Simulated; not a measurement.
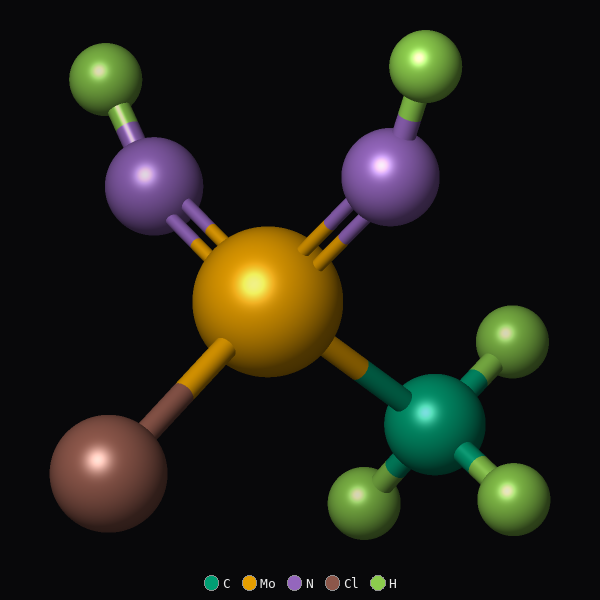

Simulated data, not a measurement (program: the program).

The picture shows a molecular structure as a ball-and-stick model. Double and triple bonds are drawn as two and three sticks.

The species is neutral and a spin singlet.

> Give the formula.

CH₅ClMoN₂, 10 atoms: 1 carbon, 5 hydrogen, 1 chlorine, 1 molybdenum and 2 nitrogen.

> How many sets of symmetry-equivalent atoms are there?

7: 1 C, 1 Mo, 2 N, 1 Cl, 1 H, 2 H, 2 H.

The run behind this (10 atoms in its input) needed 9.5 s on 4 threads of Intel Xeon 6975P-C. The host was shared with other jobs. The program was a development build.
